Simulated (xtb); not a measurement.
**Energy and gradient calculation of C3H9SSi (charge −1)**

System: C3H9SSi, charge −1, multiplicity 3, SMILES C[Si](C)(C)[S-].
Method: GFN0-xTB (xtb 6.7.1).

The geometry is that of the parent species in another charge or spin state. The geometry comes from this level: GFN2-xTB.

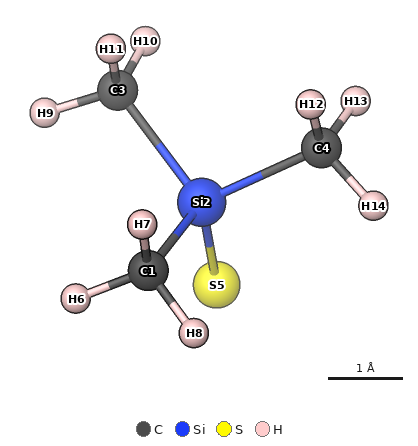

**Figure 1.** The structure (ball-and-stick view, seen at a tilt; atoms are numbered from 1 in the order of the input).

Summary

```json
{"quantity": "outcome", "value": "converged"}
{"quantity": "electrons treated", "value": "32"}
{"quantity": "total energy", "value": "−17.716037 hartree"}
{"quantity": "dispersion energy", "value": "−0.004947 hartree"}
{"quantity": "basis functions", "value": "50"}
{"quantity": "largest force", "value": "1.784 eV/Å"}
{"quantity": "hardware", "value": "1 thread of Arm Neoverse V1, 24 GiB of memory available, shared host"}
{"quantity": "peak memory", "value": "0.071 GiB"}
```

Input file (coord)
```
$coord angs
    -1.6491700     0.5326300     0.2421000  C
     0.1706500     0.5010900    -0.3770900  Si
     1.1905000     0.3209700     1.2423800  C
     0.3319600    -1.2277800    -1.2027200  C
     0.7023000     2.0719700    -1.5617100  S
    -1.8363000     1.4296300     0.8274600  H
    -1.8991900    -0.3268600     0.8617700  H
    -2.3378700     0.5471600    -0.5991300  H
     1.1058400     1.2208200     1.8469300  H
     2.2448100     0.1832300     1.0149100  H
     0.8686400    -0.5211200     1.8526900  H
     0.0379500    -2.0407000    -0.5411400  H
     1.3584600    -1.4070600    -1.5127200  H
    -0.2885900    -1.2839700    -2.0937200  H
$end
```

Launch command:
```bash
xtb coord --grad --chrg -1 -u 2 --gfn 0 | tee run.log
```

Log
```
* xtb version 6.7.1
   ID    Z sym.   atoms
    1    6 C      1, 3, 4
    2   14 Si     2
    3   16 S      5
    4    1 H      6-14

           -------------------------------------------------
          |                Calculation Setup                |
           -------------------------------------------------

          program call               : xtb coord --grad --chrg -1 -u 2 --gfn 0
          coordinate file            : coord
          omp threads                :                     1

           -------------------------------------------------
          |                 G F N 0 - x T B                 |
           -------------------------------------------------

      * Hamiltonian:
        H0-scaling (s, p, d)           2.000000    2.486800    2.270000
        zeta-weighting                 1.000000
      * Dispersion:
        s8                             2.850000
        a1                             0.800000
        a2                             4.600000
        s9                             0.000000
      * Repulsion:
        kExp                           1.500000
        rExp                           1.000000
      * Coulomb:
        alpha                          0.000000
        third order                    atomic
        anisotropic                    false
      * Polar bond correction:
        rad-shift                      0.053700
        strength                      -0.012900
        en-exp                         3.484700
        en-scale                       0.509700

          ...................................................
          :                      SETUP                      :
          :.................................................:
          :  # basis functions                  50          :
          :  # atomic orbitals                  48          :
          :  # shells                           30          :
          :  # electrons                        32          :
          :  electronic temp.          300.0000000     K    :
          :  accuracy                    1.0000000          :
          :  -> integral cutoff          0.2500000E+02      :
          :  -> integral neglect         0.1000000E-07      :
          ...................................................
  Checking positiv definite overlap ...  done.

         #    Occupation            Energy/Eh            Energy/eV
      -------------------------------------------------------------
         1        2.0000           -0.7491958             -20.3867
       ...           ...                  ...                  ...
        11        2.0000           -0.5199543             -14.1487
        12        2.0000           -0.4440055             -12.0820
        13        2.0000           -0.4378563             -11.9147
        14        2.0000           -0.4378500             -11.9145
        15        1.5026           -0.4202845             -11.4365
        16        1.4974           -0.4202645             -11.4360
        17        0.5192           -0.1959756              -5.3328 (HOMO)
        18        0.4807           -0.1958291              -5.3288 (LUMO)
        19        0.0000           -0.1863188              -5.0700
        20                         -0.1501315              -4.0853
        21                         -0.1501202              -4.0850
        22                         -0.1496194              -4.0714
       ...                                ...                  ...
        48                          1.0167346              27.6668
      -------------------------------------------------------------
                  HL-Gap            0.0001465 Eh            0.0040 eV
             Fermi-level            0.0000000 Eh            0.0000 eV

 EHT (total)                   0 d,  0 h,  0 min,  0.004 sec
 EHT setup                      ...        0 min,  0.000 sec (  1.649%)
 Coordination number            ...        0 min,  0.000 sec (  0.787%)
 EEQ model density              ...        0 min,  0.000 sec (  0.950%)
 D4 Dispersion                  ...        0 min,  0.000 sec (  3.281%)
 Integral evaluation            ...        0 min,  0.001 sec ( 27.746%)
 Cholesky factorization         ...        0 min,  0.000 sec (  3.750%)
 Zeroth order Hamiltonian       ...        0 min,  0.000 sec ( 12.389%)
 Gradient calculation           ...        0 min,  0.002 sec ( 45.612%)

         :::::::::::::::::::::::::::::::::::::::::::::::::::::
         ::                     SUMMARY                     ::
         :::::::::::::::::::::::::::::::::::::::::::::::::::::
         :: total energy             -17.716037034111 Eh    ::
         :: gradient norm              0.071028829913 Eh/a0 ::
         :: HOMO-LUMO gap              0.003986553488 eV    ::
         ::.................................................::
         :: H0 energy                -16.725924160108 Eh    ::
         :: repulsion energy           0.226936226712 Eh    ::
         :: electrostat energy        -1.212101856122 Eh    ::
         :: -> Gsolv                   0.000000000000 Eh    ::
         ::    -> Gsasa                0.000000000000 Eh    ::
         ::    -> Gshift               0.000000000000 Eh    ::
         :: dispersion energy         -0.004947244594 Eh    ::
         :: short-range corr.          0.000000000000 Eh    ::
         :: add. restraining           0.000000000000 Eh    ::
         :: total charge              -1.000000000000 e     ::
         :::::::::::::::::::::::::::::::::::::::::::::::::::::

           -------------------------------------------------
          |                Property Printout                |
           -------------------------------------------------

    * Orbital Energies and Occupations

         #    Occupation            Energy/Eh            Energy/eV
      -------------------------------------------------------------
         1        2.0000           -0.7491958             -20.3867
       ...           ...                  ...                  ...
         5        2.0000           -0.5392776             -14.6745
         6        2.0000           -0.5317107             -14.4686
         7        2.0000           -0.5289842             -14.3944
         8        2.0000           -0.5289436             -14.3933
         9        2.0000           -0.5232584             -14.2386
        10        2.0000           -0.5231955             -14.2369
        11        2.0000           -0.5199543             -14.1487
        12        2.0000           -0.4440055             -12.0820
        13        2.0000           -0.4378563             -11.9147
        14        2.0000           -0.4378500             -11.9145
        15        1.5026           -0.4202845             -11.4365
        16        1.4974           -0.4202645             -11.4360
        17        0.5192           -0.1959756              -5.3328 (HOMO)
        18        0.4807           -0.1958291              -5.3288 (LUMO)
        19        0.0000           -0.1863188              -5.0700
        20                         -0.1501315              -4.0853
        21                         -0.1501202              -4.0850
        22                         -0.1496194              -4.0714
        23                         -0.1093467              -2.9755
        24                         -0.1092643              -2.9732
        25                         -0.1085925              -2.9550
        26                         -0.0853942              -2.3237
        27                         -0.0851820              -2.3179
        28                         -0.0820944              -2.2339
       ...                                ...                  ...
        48                          1.0167346              27.6668
      -------------------------------------------------------------
                  HL-Gap            0.0001465 Eh            0.0040 eV
             Fermi-level            0.0000000 Eh            0.0000 eV

     #   Z          covCN         q      C6AA      α(0)
     1   6          3.645    -0.632    41.043     9.307
     2  14          3.494     0.630   135.926    21.786
     3   6          3.645    -0.632    41.055     9.309
     4   6          3.645    -0.632    41.049     9.308
     5  16          0.881    -0.503   161.312    21.486
     6   1          0.925     0.083     1.944     2.180
     7   1          0.925     0.089     1.885     2.147
     8   1          0.925     0.083     1.944     2.180
     9   1          0.925     0.083     1.944     2.181
    10   1          0.925     0.083     1.944     2.180
    11   1          0.925     0.089     1.884     2.146
    12   1          0.925     0.089     1.884     2.147
    13   1          0.925     0.083     1.944     2.180
    14   1          0.925     0.084     1.943     2.180

 Mol. C6AA /au·bohr⁶  :       3114.995236
 Mol. C8AA /au·bohr⁸  :     110613.470738
 Mol. α(0) /au        :         90.718158

Wiberg/Mayer (AO) data.
largest (>0.10) Wiberg bond orders for each atom

 ---------------------------------------------------------------------------
     #   Z sym  total        # sym  WBO       # sym  WBO       # sym  WBO
 ---------------------------------------------------------------------------
     1   6      3.766 --     7      0.960     8      0.959     6      0.959
                             2      0.795
     2  14      3.900 --     5      1.243     3      0.800     4      0.796
                             1      0.795
     3   6      3.769 --    11      0.960     9      0.959    10      0.959
                             2      0.800
     4   6      3.767 --    12      0.960    14      0.959    13      0.959
                             2      0.796
     5  16      1.398 --     2      1.243
     6   1      0.997 --     1      0.959
     7   1      0.979 --     1      0.960
     8   1      0.995 --     1      0.959
     9   1      0.996 --     3      0.959
    10   1      0.997 --     3      0.959
    11   1      0.979 --     3      0.960
    12   1      0.979 --     4      0.960
    13   1      0.997 --     4      0.959
    14   1      0.995 --     4      0.959
 ---------------------------------------------------------------------------

Topologies differ in total number of bonds
Writing topology from bond orders to xtbtopo.mol

 dipole moment from electron density (au)
     X       Y       Z
  -0.6808  -1.9754   1.4806  total (Debye):    6.509

           -------------------------------------------------
          | TOTAL ENERGY              -17.716037034111 Eh   |
          | GRADIENT NORM               0.071028829913 Eh/α |
          | HOMO-LUMO GAP               0.003986553488 eV   |
           -------------------------------------------------

------------------------------------------------------------------------
------------------------------------------------------------------------
 total:
 *  cpu-time:     0 d,  0 h,  0 min,  0.013 sec
 * ratio c/w:     0.985 speedup
 SCF:
 *  cpu-time:     0 d,  0 h,  0 min,  0.004 sec
 * ratio c/w:     0.986 speedup
```

Standard error
```
normal termination of xtb
```
